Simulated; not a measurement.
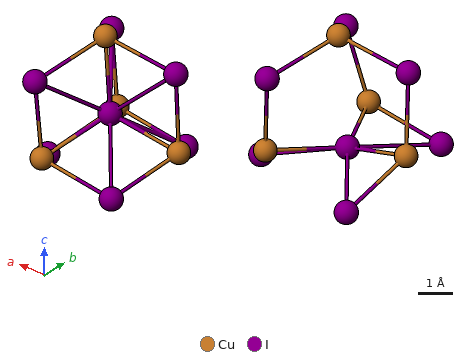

Two geometries of a defect cell of composition Cu₃₂I₃₃ (cell charge +1), drawn at one scale. One is the start of a relaxation, the other its converged end. A ball-and-stick model of the atoms within 4.2 Å of the atom that moves most (axes of the cell of the calculation (origin shifted)), seen from a free direction.

All numbers below come from DFT, PBEsol, PAW, plane waves. (plane-wave cutoff 420 eV; k-point mesh 1 × 1 × 1; mesh shifted by (0.25, 0.25, 0.25); collinear spin; atoms relaxed in a fixed cell; force threshold 0.03 eV/Å; at most 80 steps)

> Which geometry has the lower energy?

The right one is the relaxed one. The atom that moves furthest is an I atom (1.12 Å along [−1 −1 −1]). By element the largest moves are I 1.12 Å, Cu 0.58 Å. The cell stays as it was. Near-neighbour distances that change, for instance: Cu–I 2.539 → 3.689 Å, Cu–I 2.606 → 3.613 Å, Cu–I 2.592 → 3.598 Å, I–I 2.958 → 3.807 Å. Bonds break: Cu–I (2.54 → 3.69 Å), Cu–I (2.59 → 3.60 Å), Cu–I (2.60 → 3.61 Å), Cu–I (2.61 → 3.61 Å). Among the angles between lasting bonds that change: Cu–I–I 124.0° → 165.8°, Cu–I–I 125.5° → 165.7°, I–I–I 88.9° → 114.8°. The energy falls by 3.383 eV per cell of the calculation in 10 accepted moves (12 points after the start). Largest force component: 3 eV/Å at the start, 0.0019 eV/Å at the end. 2 steps only repeated the SCF at the same geometry.

Limits of the set-up: the cell is charged, on a uniform background, and energies carry no finite-size correction.

Run time: the PBEsol relaxation behind this (65 atoms in its input) took 50 s on one NVIDIA H100 GPU, with 11 threads of AMD EPYC 7R13. Launch command: `dft run in.yaml --threads 11 --pin off --max-ram 161500MiB --runs-dir r --events-out ev --progress --plain --backend cuda --devices 0, --max-vram 75GiB`. The host was shared, so the time is rough. The program was a development build.
